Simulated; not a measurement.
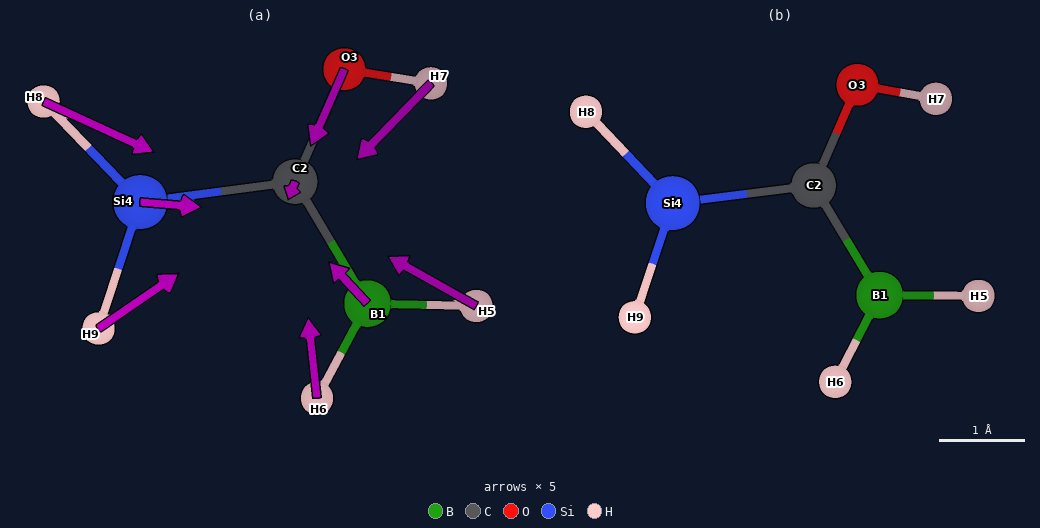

The structure of CH$_{5}$BOSi before (left) and after (right) a relaxation, at one scale. The purple arrows give the displacements, magnified 5 times.

The picture is a ball-and-stick view, seen at a tilt.



These are results of RKS PBE-D4/def2-SVP, not measurements. Set-up: force threshold 0.03 eV/Å; at most 250 steps.

What changed between the two?

Answer. H8 moves most after the best rigid fit: 0.30 Å. Largest moves by element: H 0.30 Å, O 0.21 Å, Si 0.15 Å, B 0.14 Å, C 0.05 Å. Some distances before and after: C2–Si4 1.951 → 1.774 Å, B1–C2 1.686 → 1.521 Å, C2–O3 1.526 → 1.365 Å, Si4–H8 1.660 → 1.500 Å. The energy falls by 45.0 kcal/mol in 6 geometry steps. The largest force component goes from 3.3 to 0.029 eV/Å. The run took 12 s on 2 threads of AMD EPYC 7R43 64-Core, with other jobs on the host.
